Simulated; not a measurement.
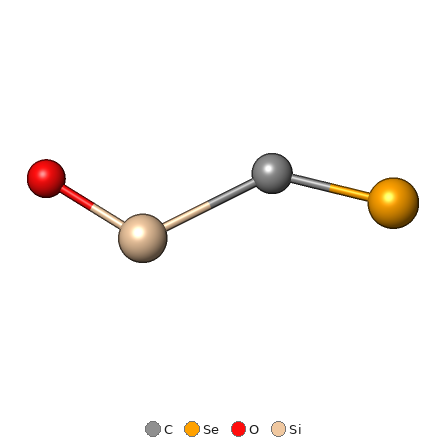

The computed structure is the end point of a PBE-D4/def2-SVP optimisation. No frequency run is at hand to confirm it as a minimum. Method: RKS PBE-D4/def2-SVP.

Predict the main results.

The species is COSeSi.
- dipole moment: 4.74 D

Time and hardware: the run behind this (4 atoms in its input) took 61 s on 2 threads of Arm Neoverse N1. The host was shared, and the program was a development build.
